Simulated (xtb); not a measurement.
# Run report: CAlCl3O, geometry relaxation (part 1 of 2)

CAlCl3O (Al(CO)Cl3), computed with GFN2-xTB (xtb 6.7.1).

The geometry comes from this level: GFN2-xTB.

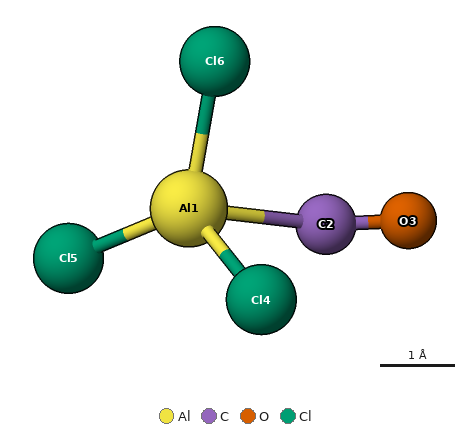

**Figure 1.** The starting structure (ball-and-stick view, seen on its broad side; atoms are numbered from 1 in the order of the input). Sticks mark near contacts. Bond lengths as drawn: Al–C 2.13 Å, Al–Cl 2.02 to 2.07 Å and C–O 1.12 Å.

**Input file (start.xyz)**
```
6
CAlCl3O
Al    -0.225450     0.038150    -0.760120
C      0.120520     0.267970     1.324740
O      0.569730    -0.070910     2.294390
Cl     1.841550    -0.082100    -0.717470
Cl    -1.113530     1.583350    -1.713760
Cl    -1.192820    -1.736460    -0.427780
```

Machine: 1 thread of Intel Xeon @ 2.70GHz, 189 GiB of memory available, shared host.

Launched with:
```bash
xtb start.xyz --opt vtight --gfn2 --parallel 1 > run.log
```

**Output**
```
* xtb version 6.7.1
   ID    Z sym.   atoms
    1   13 Al     1
    2    6 C      2
    3    8 O      3
    4   17 Cl     4-6

           -------------------------------------------------
          |                Calculation Setup                |
           -------------------------------------------------

          program call               : xtb start.xyz --opt vtight --gfn2 --parallel 1
          coordinate file            : start.xyz
          omp threads                :                     1

           -------------------------------------------------
          |                 G F N 2 - x T B                 |
           -------------------------------------------------

      * Hamiltonian:
        H0-scaling (s, p, d)           1.850000    2.230000    2.230000
        zeta-weighting                 0.500000
      * Dispersion:
        s8                             2.700000
        a1                             0.520000
        a2                             5.000000
        s9                             5.000000
      * Repulsion:
        kExp                           1.500000    1.000000
        rExp                           1.000000
      * Coulomb:
        alpha                          2.000000
        third order                    shell-resolved
        anisotropic                    true
        a3                             3.000000
        a5                             4.000000
        cn-shift                       1.200000
        cn-exp                         4.000000
        max-rad                        5.000000

          ...................................................
          :                      SETUP                      :
          :.................................................:
          :  # basis functions                  48          :
          :  # atomic orbitals                  44          :
          :  # shells                           16          :
          :  # electrons                        34          :
          :  max. iterations                   250          :
          :  Hamiltonian                  GFN2-xTB          :
          :  restarted?                      false          :
          :  GBSA solvation                  false          :
          :  PC potential                    false          :
          :  electronic temp.          300.0000000     K    :
          :  accuracy                    1.0000000          :
          :  -> integral cutoff          0.2500000E+02      :
          :  -> integral neglect         0.1000000E-07      :
          :  -> SCF convergence          0.1000000E-05 Eh   :
          :  -> wf. convergence          0.1000000E-03 e    :
          :  Broyden damping             0.4000000          :
          :  net charge                          0          :
          :  unpaired electrons                  0          :
          ...................................................

 iter      E             dE          RMSdq      gap      omega  full diag
   1    -21.1048461 -0.211048E+02  0.105E+01    5.42       0.0  T
   2    -21.1630233 -0.581772E-01  0.684E+00    3.53       1.0  T
   3    -21.1820873 -0.190640E-01  0.374E+00    2.99       1.0  T
   4    -21.1820112  0.761294E-04  0.162E+00    2.34       1.0  T
   5    -21.1844798 -0.246864E-02  0.705E-01    2.77       1.0  T
   6    -21.1857929 -0.131306E-02  0.388E-01    2.64       1.0  T
   7    -21.1858777 -0.847874E-04  0.178E-01    2.66       1.0  T
   8    -21.1858876 -0.994351E-05  0.103E-01    2.66       1.0  T
   9    -21.1858934 -0.580897E-05  0.403E-02    2.67       1.0  T
  10    -21.1858944 -0.999982E-06  0.327E-02    2.67       1.2  T
  11    -21.1858963 -0.190556E-05  0.975E-03    2.67       4.2  T
  12    -21.1858965 -0.166464E-06  0.657E-03    2.68       6.2  T
  13    -21.1858965 -0.422873E-07  0.348E-03    2.68      11.7  T
  14    -21.1858966 -0.246089E-07  0.388E-03    2.68      10.5  T
  15    -21.1858966 -0.607137E-08  0.130E-03    2.68      31.4  T
  16    -21.1858966  0.224158E-09  0.488E-04    2.68      83.6  T
  17    -21.1858966 -0.775206E-09  0.223E-04    2.68     182.9  T

   *** convergence criteria satisfied after 17 iterations ***

         #    Occupation            Energy/Eh            Energy/eV
      -------------------------------------------------------------
         1        2.0000           -1.0619019             -28.8958
       ...           ...                  ...                  ...
        11        2.0000           -0.4623831             -12.5821
        12        2.0000           -0.4599130             -12.5149
        13        2.0000           -0.4550097             -12.3814
        14        2.0000           -0.4486060             -12.2072
        15        2.0000           -0.4463181             -12.1449
        16        2.0000           -0.4453745             -12.1193
        17        2.0000           -0.4361708             -11.8688 (HOMO)
        18                         -0.3378300              -9.1928 (LUMO)
        19                         -0.3289993              -8.9525
        20                         -0.1994465              -5.4272
        21                         -0.1157571              -3.1499
        22                         -0.0702876              -1.9126
       ...                                ...                  ...
        44                          1.2434268              33.8354
      -------------------------------------------------------------
                  HL-Gap            0.0983409 Eh            2.6760 eV
             Fermi-level           -0.3870004 Eh          -10.5308 eV

 SCC (total)                   0 d,  0 h,  0 min,  0.015 sec
 SCC setup                      ...        0 min,  0.000 sec (  1.058%)
 Dispersion                     ...        0 min,  0.000 sec (  0.231%)
 classical contributions        ...        0 min,  0.000 sec (  0.101%)
 integral evaluation            ...        0 min,  0.003 sec ( 18.662%)
 iterations                     ...        0 min,  0.009 sec ( 60.758%)
 molecular gradient             ...        0 min,  0.003 sec ( 18.534%)
 printout                       ...        0 min,  0.000 sec (  0.583%)

         :::::::::::::::::::::::::::::::::::::::::::::::::::::
         ::                     SUMMARY                     ::
         :::::::::::::::::::::::::::::::::::::::::::::::::::::
         :: total energy             -21.077407253271 Eh    ::
         :: gradient norm              0.000460602119 Eh/a0 ::
         :: HOMO-LUMO gap              2.675991295846 eV    ::
         ::.................................................::
         :: SCC energy               -21.185890412686 Eh    ::
         :: -> isotropic ES            0.059813158382 Eh    ::
         :: -> anisotropic ES          0.000024510868 Eh    ::
         :: -> anisotropic XC          0.000875025596 Eh    ::
         :: -> dispersion             -0.006235104579 Eh    ::
         :: repulsion energy           0.108483159414 Eh    ::
         :: add. restraining           0.000000000000 Eh    ::
         :: total charge              -0.000000000000 e     ::
         :::::::::::::::::::::::::::::::::::::::::::::::::::::

      -----------------------------------------------------------
     |                   =====================                   |
     |                        A N C O P T                        |
     |                   =====================                   |
     |               Approximate Normal Coordinate               |
     |                Rational Function Optimizer                |
      -----------------------------------------------------------
      -----------------------------------------------------------
     |                   =====================                   |
     |                        A N C O P T                        |
     |                   =====================                   |
     |               Approximate Normal Coordinate               |
     |                Rational Function Optimizer                |
      -----------------------------------------------------------

          ...................................................
          :                      SETUP                      :
          :.................................................:
          :   optimization level         verytight          :
          :   max. optcycles                   200          :
          :   ANC micro-cycles                  20          :
          :   degrees of freedom                12          :
          :.................................................:
          :   RF solver                   davidson          :
          :   write xtbopt.log                true          :
          :   linear?                        false          :
          :   energy convergence         0.1000000E-06 Eh   :
          :   grad. convergence          0.2000000E-03 Eh/α :
          :   maxmium RF displ.          1.0000000          :
          :   Hlow (freq-cutoff)         0.1000000E-01      :
          :   Hmax (freq-cutoff)         5.0000000          :
          :   S6 in model hess.         20.0000000          :
          ...................................................

generating ANC from exact Hessian ...
Using Lindh-Hessian (1995)
 Shifting diagonal of input Hessian by    9.7618009462633222E-003
 Lowest  eigenvalues of input Hessian
    0.000000    0.000000    0.000000    0.000000    0.000000    0.000000
    0.010000    0.011972    0.012466    0.015528    0.016788    0.021072
    0.077934    0.160118    0.201184    0.371408    0.448005    2.344191
 Highest eigenvalues
    0.077934    0.160118    0.201184    0.371408    0.448005    2.344191

........................................................................
.............................. CYCLE    1 ..............................
........................................................................

 iter      E             dE          RMSdq      gap      omega  full diag
   1    -21.1858966 -0.211859E+02  0.199E-04    2.68       0.0  T
   2    -21.1858966 -0.106802E-09  0.159E-04    2.68     256.8  T
   3    -21.1858966 -0.244462E-10  0.786E-05    2.68     519.2  T
     SCC iter.                  ...        0 min,  0.002 sec
     gradient                   ...        0 min,  0.003 sec
 * total energy  :   -21.0774073 Eh     change       -0.1748646E-09 Eh
   gradient norm :     0.0004618 Eh/α   predicted     0.0000000E+00 (-100.00%)
   displ. norm   :     0.0132069 α      lambda       -0.1397005E-05
   maximum displ.:     0.0088971 α      in ANC's #4, #2, #5, ...

........................................................................
.............................. CYCLE    2 ..............................
........................................................................

 iter      E             dE          RMSdq      gap      omega  full diag
   1    -21.1858296 -0.211858E+02  0.656E-02    2.68       0.0  T
   2    -21.1858297 -0.171474E-06  0.446E-02    2.68       1.0  T
   3    -21.1858297  0.968235E-08  0.915E-03    2.68       4.5  T
   4    -21.1858298 -0.404075E-07  0.314E-03    2.68      13.0  T
   5    -21.1858298 -0.332771E-08  0.237E-03    2.68      17.2  T
   6    -21.1858298 -0.378985E-08  0.107E-03    2.68      38.1  T
   7    -21.1858298 -0.220095E-08  0.703E-04    2.68      58.1  T
   8    -21.1858298 -0.923315E-09  0.401E-04    2.68     101.8  T
     SCC iter.                  ...        0 min,  0.003 sec
     gradient                   ...        0 min,  0.003 sec
 * total energy  :   -21.0774063 Eh     change        0.9045744E-06 Eh
   gradient norm :     0.0004968 Eh/α   predicted    -0.6978627E-06 (-177.15%)
   displ. norm   :     0.0096688 α      lambda       -0.1909337E-05
   maximum displ.:     0.0079957 α      in ANC's #2, #4, #3, ...

........................................................................
.............................. CYCLE    3 ..............................
........................................................................

 iter      E             dE          RMSdq      gap      omega  full diag
   1    -21.1858468 -0.211858E+02  0.504E-02    2.68       0.0  T
   2    -21.1858469 -0.286240E-07  0.310E-02    2.68       1.3  T
   3    -21.1858469  0.145702E-07  0.416E-03    2.68       9.8  T
   4    -21.1858469 -0.238989E-07  0.199E-03    2.68      20.5  T
   5    -21.1858469 -0.311865E-08  0.146E-03    2.68      28.0  T
   6    -21.1858469 -0.226368E-08  0.593E-04    2.68      68.8  T
   7    -21.1858469 -0.420293E-09  0.461E-04    2.68      88.5  T
     SCC iter.                  ...        0 min,  0.003 sec
     gradient                   ...        0 min,  0.003 sec
 * total energy  :   -21.0774076 Eh     change       -0.1276265E-05 Eh
   gradient norm :     0.0001832 Eh/α   predicted    -0.9537358E-06 ( -25.27%)
   displ. norm   :     0.0071152 α      lambda       -0.3719219E-06
   maximum displ.:     0.0045491 α      in ANC's #1, #4, #3, ...

........................................................................
.............................. CYCLE    4 ..............................
........................................................................

 iter      E             dE          RMSdq      gap      omega  full diag
   1    -21.1858664 -0.211859E+02  0.247E-02    2.68       0.0  T
   2    -21.1858666 -0.166501E-06  0.206E-02    2.68       2.0  T
   3    -21.1858666 -0.857122E-08  0.128E-02    2.68       3.2  T
   4    -21.1858666  0.606051E-08  0.357E-03    2.68      11.4  T
   5    -21.1858666 -0.113560E-07  0.987E-04    2.68      41.4  T
   6    -21.1858666 -0.202738E-08  0.789E-04    2.68      51.7  T
     SCC iter.                  ...        0 min,  0.002 sec
     gradient                   ...        0 min,  0.003 sec
 * total energy  :   -21.0774075 Eh     change        0.1355493E-06 Eh
   gradient norm :     0.0002218 Eh/α   predicted    -0.1848999E-06 (-236.41%)
   displ. norm   :     0.0045326 α      lambda       -0.4058307E-06
   maximum displ.:     0.0030482 α      in ANC's #4, #3, #6, ...

........................................................................
.............................. CYCLE    5 ..............................
........................................................................
```

Cost: the xtb run behind this (6 atoms in its input) took 0.11 s of wall time on one thread of Intel Xeon at 2.7 GHz. The machine was shared with other jobs.
